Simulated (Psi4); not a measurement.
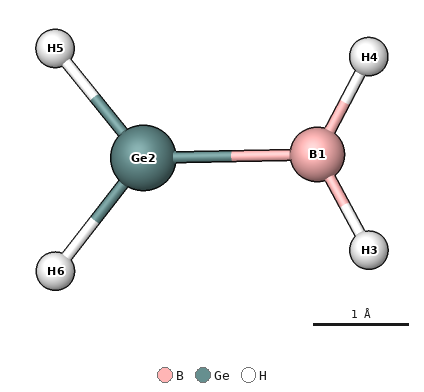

*The input geometry (ball-and-stick view, seen at a tilt; atoms are numbered from 1 in the order of the input). Sticks mark near contacts.*

Bond lengths as drawn: B–Ge 1.92 Å, B–H 1.17 Å and Ge–H 1.53 Å.

GeBH4: property calculation

The run: property calculation of GeBH4, multiplicity 2, SMILES [BH2][GeH2]. Method and program: SCAN/def2-TZVPD, UKS (Psi4 1.11).

The geometry comes from this level: GFN2-xTB.

The input (calc.py)
```python
import psi4

psi4.set_memory(1600000000)
psi4.set_num_threads(1)
psi4.set_output_file('bgeh4.out', False)

m = psi4.geometry("""
0 2
B     -0.012800    -1.089570     0.124830
Ge     0.012730     0.820130    -0.090400
H     -0.774610    -1.570630     0.870550
H      0.740510    -1.741390    -0.487720
H      0.891660     1.692480    -0.985930
H     -0.857490     1.888970     0.568670
units angstrom
symmetry c1
""")

psi4.set_options({
    'basis': 'def2-TZVPD',
    'reference': 'uks',
    'puream': True,
    'scf_type': 'cd',
    'dft_radial_points': 99,
    'dft_spherical_points': 590,
    'cholesky_tolerance': 0.001,
    'maxiter': 150,
})

e_tot, wfn = psi4.energy("scan", return_wfn=True)
psi4.oeprop(wfn, "DIPOLE", "QUADRUPOLE", "MULLIKEN_CHARGES", "LOWDIN_CHARGES")
print('E =', round(e_tot, 9))
for k, v in sorted(psi4.core.scalar_variables().items()):
    print(f'{k:45s} {v:18.10f}')
```

Machine: 1 thread of AMD EPYC (Zen 5), 16 GiB of memory available, shared host.

Command:
```bash
python calc.py
```

Log
```
Psi4 1.11 release

   => Loading Basis Set <=

    Name: DEF2-TZVPD
    Role: ORBITAL
    Keyword: BASIS

         ---------------------------------------------------------
                                   SCF
                              UKS Reference
                        1 Threads,   1525 MiB Core
         ---------------------------------------------------------

  ==> Geometry <==

    Molecular point group: c1
    Full point group: C1

    Geometry (in Angstrom), charge = 0, multiplicity = 2:

       Center              X                  Y                   Z               Mass
    ------------   -----------------  -----------------  -----------------  -----------------
         B           -0.021794514305    -1.639256654067     0.184888174445    11.009305360000
         GE           0.003735485695     0.270443345933    -0.030341825555    73.921177761000
         H           -0.783604514305    -2.120316654067     0.930608174445     1.007825032230
         H            0.731515485695    -2.291076654067    -0.427661825555     1.007825032230
         H            0.882665485695     1.142793345933    -0.925871825555     1.007825032230
         H           -0.866484514305     1.339283345933     0.628728174445     1.007825032230

  Running in c1 symmetry.

  Rotational constants: A =      3.45411  B =      0.34740  C =      0.31566 [cm^-1]
  Rotational constants: A = 103551.63639  B =  10414.75609  C =   9463.11876 [MHz]
  Nuclear repulsion =   86.055500737404273

  Charge       = 0
  Multiplicity = 2
  Electrons    = 41
  Nalpha       = 21
  Nbeta        = 20

  ==> Algorithm <==

  SCF Algorithm Type is CD.
  DIIS enabled.
  MOM disabled.
  Fractional occupation disabled.
  Guess Type is SAD.
  Energy threshold   = 1.00e-06
  Density threshold  = 1.00e-06
  Integral threshold = 1.00e-12

  ==> Primary Basis <==

  Basis Set: DEF2-TZVPD
    Blend: DEF2-TZVPD
    Number of shells: 51
    Number of basis functions: 127
    Number of Cartesian functions: 141
    Spherical Harmonics?: true
    Max angular momentum: 3

  ==> DFT Potential <==

   => LibXC <=

    Version 7.1.2

   => Composite Functional: SCAN <=

    Deriv               =              1
    GGA                 =           TRUE
    Meta                =           TRUE

    Exchange Hybrid     =          FALSE
    MP2 Hybrid          =          FALSE

   => Exchange Functionals <=

    1.0000   XC_MGGA_X_SCAN

   => Correlation Functionals <=

    1.0000   XC_MGGA_C_SCAN

   => LibXC Density Thresholds  <==

    XC_MGGA_C_SCAN:  1.00E-15
    XC_MGGA_X_SCAN:  1.00E-15

   => Molecular Quadrature <=

    Radial Scheme          =       TREUTLER
    Pruning Scheme         =           NONE
    Nuclear Scheme         =       TREUTLER

    Blocking Scheme        =         OCTREE
    BS radius alpha        =              1
    Pruning alpha          =              1
    Radial Points          =             99
    Spherical Points       =            590
    Total Points           =         337489
    Total Blocks           =           2462
    Max Points             =            256
    Max Functions          =            126
    Weights Tolerance      =       1.00E-15

  ==> Integral Setup <==
```

Standard output
```
Traceback (most recent call last):
  [frames left out]
RuntimeError:
Fatal Error: Disk algorithm for CD JK not implemented.
```

Outcome

- outcome: refused by the program

Diagnosis

The program refused the input: “Fatal Error: Disk algorithm for CD JK not implemented.”

The Psi4 run behind this (6 atoms in its input) lasted 0.82 s of wall time on one thread of AMD EPYC 9R45 (Zen 5). The machine was shared with other jobs, which can slow a run.
